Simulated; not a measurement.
## Geometry relaxation, with input and output: YO₂ (charge +1)

- system: YO₂, charge +1, SMILES [O]=[Y+]=[O]
- method: RKS PBE-D4/def2-SVP

The geometry comes from this level: GFN2-xTB. Figures and captions count atoms from 1; the log counts them from 0 in places.

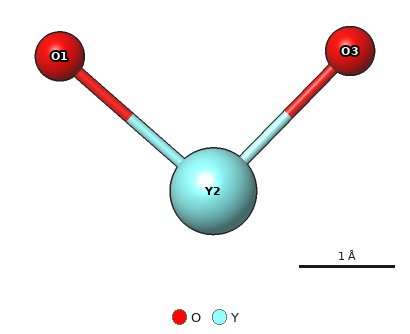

Figure 1. The input geometry (ball-and-stick view, seen on its broad side; atoms are numbered from 1 in the order of the input). Sticks mark near contacts.

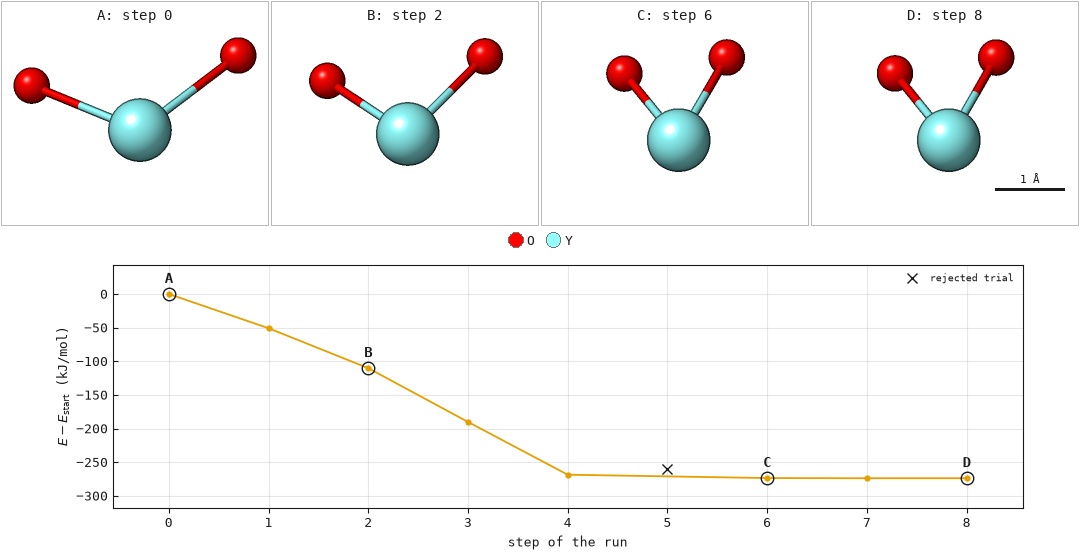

Figure 2. Frames of the relaxation (ball-and-stick view, seen at a tilt) above the curves, on which the letters mark them (the first geometry is step 0 here and step 1 in the log).

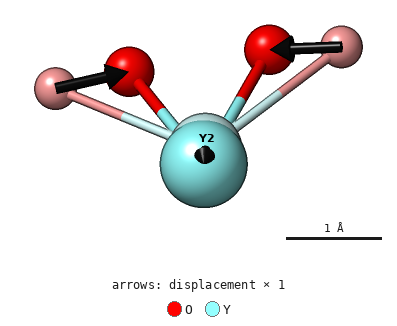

Figure 3. Start (faint) and end (solid) with the displacements as black arrows, at true length (ball-and-stick view, seen at a tilt). The two geometries are laid on each other by the best rigid fit. Over 8 geometry steps the energy falls by 273.9 kJ/mol. The largest force component goes from 2.7 to 0.00055 eV/Å. The line search rejected the trial step at point 5 (counted from 0) and went back. The largest move after the best rigid fit is that of O1, 0.80 Å. Largest moves by element: O 0.80 Å, Y 0.24 Å. Distances before and after: O1–Y2 2.152 → 1.959 Å, Y2–O3 2.063 → 1.959 Å. Among the angles that change: O1–Y2–O3 92.9° → 45.0°. (Atoms are counted from 1 in the order of the input.)

These pictures come from the run below.

### Input file
```yaml
crystal:
  periodic: [false, false, false]
  atoms:
    - { symbol: O, position_ang: [-1.57316, 1.06242, 0.10218] }
    - { symbol: "Y", position_ang: [0.01613, -0.38217, -0.03654] }
    - { symbol: O, position_ang: [1.48354, 1.06126, 0.10085] }
total_charge: 1
basis:
  gaussian: { orbitals: def2-SVP }
hamiltonian:
  xc: pbe
  dispersion: d4
relax:
  f_tol: 0.03
  max_steps: 200
```

Launch command:
```bash
dft run input.yaml --threads 2 --pin off --max-ram 5120MiB --backend cpu --events-out ev --progress --plain --runs-dir out
```

### The program's output
```
The last accepted step is kept in [file] (removed where the run ends without a failure and the disk answers)
Engine: dft, x86_64-unknown-linux-gnu
Functional definition: PBE
  parameter kappa = 0.804
  parameter beta = 0.06672455060314922
  exchange = pbe_x(kappa = kappa, mu = beta*pi^2/3)
  correlation = pbe_c(beta = beta)
575 factors; their error is unknown
mean field evaluation 1: about -5088.4926 eV, gradient 1.2e2 eV
mean field evaluation 2: about -4690.2872 eV, gradient 2.6e2 eV
mean field evaluation 4: about -4906.1718 eV, gradient 2.0e2 eV
mean field evaluation 8: about -5095.4161 eV, gradient 7.9e1 eV
mean field evaluation 16: about -5119.1098 eV, gradient 9.1e-3 eV
mean field evaluation 32: about -5117.8530 eV, gradient 4.0e-4 eV
mean field evaluation 64: about -5118.0721 eV, gradient 1.4e0 eV
mean field evaluation 96: about -5117.9541 eV, gradient 1.8e1 eV
mean field -5119.09446713 eV, -188.1232518202 hartree, gradient 1.4e-5 eV, S^2 0.000000; 10 other end points of the search recorded, 0 dependent functions left out
the calculation of the forces begins
reference -5119.09453398 eV, -188.1232542770 hartree; 13, 13 occupied and 46, 46 virtual orbitals, 575 factors
relax step   1: F+E_penalty+E_count = -5119.14365646 eV  Δ(F+E_penalty+E_count) = +0.000e0 eV  max|allowed force component| = 2.658e0 eV/Å  Δτ_max = 0.0000 Å  (388 SCF iters, accepted)
these checks for a lower state are left out or cut short: starts, cluster_reference, orbital_swaps, neighbouring_geometries, increment
575 factors; their error is unknown
mean field -5119.61909777 eV, -188.1425316405 hartree, gradient 1.4e-5 eV, S^2 0.000000; 0 other end points of the search recorded, 0 dependent functions left out
the calculation of the forces begins
reference -5119.61916447 eV, -188.1425340917 hartree; 13, 13 occupied and 46, 46 virtual orbitals, 575 factors
relax step   2: F+E_penalty+E_count = -5119.67079754 eV  Δ(F+E_penalty+E_count) = -5.271e-1 eV  max|allowed force component| = 1.562e0 eV/Å  Δτ_max = 0.1944 Å  (37 SCF iters, accepted)
these checks for a lower state are left out or cut short: starts, cluster_reference, orbital_swaps, neighbouring_geometries, increment
575 factors; their error is unknown
mean field -5120.23366347 eV, -188.1651165135 hartree, gradient 7.3e-6 eV, S^2 0.000000; 0 other end points of the search recorded, 0 dependent functions left out
the calculation of the forces begins
reference -5120.23372949 eV, -188.1651189397 hartree; 13, 13 occupied and 46, 46 virtual orbitals, 575 factors
relax step   3: F+E_penalty+E_count = -5120.28598909 eV  Δ(F+E_penalty+E_count) = -6.152e-1 eV  max|allowed force component| = 1.720e0 eV/Å  Δτ_max = 0.1954 Å  (37 SCF iters, accepted)
these checks for a lower state are left out or cut short: starts, cluster_reference, orbital_swaps, neighbouring_geometries, increment
575 factors; their error is unknown
mean field evaluation 128: about -5121.0621 eV, gradient 1.9e-5 eV
mean field -5121.06211936 eV, -188.1955617061 hartree, gradient 1.9e-5 eV, S^2 0.000000; 0 other end points of the search recorded, 0 dependent functions left out
the calculation of the forces begins
reference -5121.06218450 eV, -188.1955640996 hartree; 13, 13 occupied and 46, 46 virtual orbitals, 575 factors
relax step   4: F+E_penalty+E_count = -5121.11450309 eV  Δ(F+E_penalty+E_count) = -8.285e-1 eV  max|allowed force component| = 2.491e0 eV/Å  Δτ_max = 0.1923 Å  (33 SCF iters, accepted)
these checks for a lower state are left out or cut short: starts, cluster_reference, orbital_swaps, neighbouring_geometries, increment
575 factors; their error is unknown
mean field -5121.87712879 eV, -188.2255127501 hartree, gradient 2.4e-5 eV, S^2 0.000000; 0 other end points of the search recorded, 0 dependent functions left out
the calculation of the forces begins
reference -5121.87719681 eV, -188.2255152497 hartree; 13, 13 occupied and 46, 46 virtual orbitals, 575 factors
relax step   5: F+E_penalty+E_count = -5121.92760397 eV  Δ(F+E_penalty+E_count) = -8.131e-1 eV  max|allowed force component| = 1.298e0 eV/Å  Δτ_max = 0.1959 Å  (31 SCF iters, accepted)
these checks for a lower state are left out or cut short: starts, cluster_reference, orbital_swaps, neighbouring_geometries, increment
575 factors; their error is unknown
mean field -5121.78448110 eV, -188.2221080102 hartree, gradient 1.8e-5 eV, S^2 0.000000; 0 other end points of the search recorded, 0 dependent functions left out
the calculation of the forces begins
reference -5121.78455156 eV, -188.2221105995 hartree; 13, 13 occupied and 46, 46 virtual orbitals, 575 factors
relax step   6: F+E_penalty+E_count = -5121.83430649 eV  Δ(F+E_penalty+E_count) = +9.330e-2 eV  max|allowed force component| = 2.846e0 eV/Å  Δτ_max = 0.0988 Å  (33 SCF iters, rejected (line search))
these checks for a lower state are left out or cut short: starts, cluster_reference, orbital_swaps, neighbouring_geometries, increment
575 factors; their error is unknown
mean field -5121.92919040 eV, -188.2274259790 hartree, gradient 1.5e-5 eV, S^2 0.000000; 0 other end points of the search recorded, 0 dependent functions left out
the calculation of the forces begins
reference -5121.92925943 eV, -188.2274285156 hartree; 13, 13 occupied and 46, 46 virtual orbitals, 575 factors
relax step   7: F+E_penalty+E_count = -5121.97937483 eV  Δ(F+E_penalty+E_count) = -5.177e-2 eV  max|allowed force component| = 3.133e-1 eV/Å  Δτ_max = 0.0321 Å  (27 SCF iters, accepted)
these checks for a lower state are left out or cut short: starts, cluster_reference, orbital_swaps, neighbouring_geometries, increment
575 factors; their error is unknown
mean field evaluation 160: about -5121.9319 eV, gradient 1.8e-4 eV
mean field -5121.93193536 eV, -188.2275268542 hartree, gradient 1.8e-5 eV, S^2 0.000000; 0 other end points of the search recorded, 0 dependent functions left out
the calculation of the forces begins
reference -5121.93200469 eV, -188.2275294020 hartree; 13, 13 occupied and 46, 46 virtual orbitals, 575 factors
relax step   8: F+E_penalty+E_count = -5121.98204543 eV  Δ(F+E_penalty+E_count) = -2.671e-3 eV  max|allowed force component| = 4.337e-2 eV/Å  Δτ_max = 0.0102 Å  (28 SCF iters, accepted)
these checks for a lower state are left out or cut short: starts, cluster_reference, orbital_swaps, neighbouring_geometries, increment
575 factors; their error is unknown
mean field -5121.93197593 eV, -188.2275283454 hartree, gradient 1.2e-5 eV, S^2 0.000000; 0 other end points of the search recorded, 0 dependent functions left out
the calculation of the forces begins
reference -5121.93204523 eV, -188.2275308919 hartree; 13, 13 occupied and 46, 46 virtual orbitals, 575 factors
relax step   9: F+E_penalty+E_count = -5121.98209243 eV  Δ(F+E_penalty+E_count) = -4.700e-5 eV  max|allowed force component| = 5.537e-4 eV/Å  Δτ_max = 0.0011 Å  (22 SCF iters, accepted)
575 factors; their error is unknown
mean field -5121.93197593 eV, -188.2275283454 hartree, gradient 1.2e-5 eV, S^2 0.000000; 1 other end points of the search recorded, 0 dependent functions left out
the calculation of the forces begins
reference -5121.93204523 eV, -188.2275308919 hartree; 13, 13 occupied and 46, 46 virtual orbitals, 575 factors
Total energy: -5121.98216173 eV, -188.2293726393 hartree
Atom 0 at    -0.776396     1.177555     0.112868 Å, force     0.000053    -0.000076    -0.000007 eV/Å
Atom 1 at    -0.018728    -0.620746    -0.059331 Å, force    -0.000259    -0.000478    -0.000046 eV/Å
Atom 2 at     0.721634     1.184701     0.112953 Å, force     0.000206     0.000554     0.000053 eV/Å
Dipole moment:     0.008274    -1.722120    -0.164618 e Å
```

### Trajectory as extended XYZ (Å, eV, eV/Å), 9 frames, from step=1 to step=9
```
3
Properties=species:S:1:pos:R:3:forces:R:3 step=1 energy=-5119.14366
O    -1.5732    1.0624    0.1022    2.2683  -1.4877  -0.1431
Y     0.0161   -0.3822   -0.0365   -0.4466   2.6579   0.2542
O     1.4835    1.0613    0.1008   -1.8217  -1.1702  -0.1111
3
Properties=species:S:1:pos:R:3:forces:R:3 step=2 energy=-5119.67080
O    -1.3808    1.0345    0.0994    0.4706   0.7777   0.0741
Y    -0.0145   -0.3546   -0.0339    0.0015  -1.5617  -0.1493
O     1.3217    1.0616    0.1009   -0.4722   0.7840   0.0751
3
Properties=species:S:1:pos:R:3:forces:R:3 step=3 energy=-5120.28599
O    -1.1936    1.0904    0.1047    1.5772   0.5320   0.0502
Y    -0.0187   -0.4686   -0.0448    0.1424  -0.8368  -0.0800
O     1.1388    1.1197    0.1066   -1.7196   0.3048   0.0298
3
Properties=species:S:1:pos:R:3:forces:R:3 step=4 energy=-5121.11450
O    -1.0059    1.1320    0.1086    2.2857   0.2993   0.0277
Y    -0.0235   -0.5499   -0.0526    0.2052  -0.1773  -0.0170
O     0.9559    1.1594    0.1104   -2.4910  -0.1220  -0.0107
3
Properties=species:S:1:pos:R:3:forces:R:3 step=5 energy=-5121.92760
O    -0.8150    1.1731    0.1125    1.2171  -0.2404  -0.0235
Y    -0.0209   -0.6217   -0.0594    0.0810   0.6977   0.0667
O     0.7624    1.1900    0.1134   -1.2981  -0.4573  -0.0432
3
Properties=species:S:1:pos:R:3:forces:R:3 step=6 energy=-5121.83431 accepted=F
O    -0.7169    1.1848    0.1135   -2.8459   0.1156   0.0122
Y    -0.0203   -0.6351   -0.0607    0.0150  -0.2219  -0.0212
O     0.6637    1.1917    0.1136    2.8309   0.1063   0.0090
3
Properties=species:S:1:pos:R:3:forces:R:3 step=7 energy=-5121.97937
O    -0.7851    1.1760    0.1127    0.2991  -0.0124  -0.0013
Y    -0.0191   -0.6192   -0.0592    0.0141   0.0625   0.0060
O     0.7307    1.1848    0.1130   -0.3133  -0.0501  -0.0047
3
Properties=species:S:1:pos:R:3:forces:R:3 step=8 energy=-5121.98204
O    -0.7753    1.1777    0.1129   -0.0412   0.0055   0.0005
Y    -0.0187   -0.6208   -0.0593   -0.0021  -0.0167  -0.0016
O     0.7205    1.1846    0.1129    0.0434   0.0112   0.0011
3
Properties=species:S:1:pos:R:3:forces:R:3 step=9 energy=-5121.98209
O    -0.7764    1.1776    0.1129    0.0001  -0.0001   0.0000
Y    -0.0187   -0.6207   -0.0593   -0.0003  -0.0005   0.0000
O     0.7216    1.1847    0.1130    0.0002   0.0006   0.0001
```

### Summary

```json
{"quantity": "outcome", "value": "converged"}
{"quantity": "total energy", "value": "−5121.9822 eV"}
{"quantity": "mean-field energy", "value": "−5121.9320 eV"}
{"quantity": "SCF solution under orbital rotations", "value": "stable"}
{"quantity": "largest force (length of the vector) at the end", "value": "0.001 eV/Å"}
{"quantity": "hardware", "value": "2 threads of AMD EPYC (Zen 3), 189 GiB of memory available, shared host"}
{"quantity": "wall time", "value": "15 s (CPU time 27 s)"}
{"quantity": "peak memory", "value": "0.13 GiB"}
```
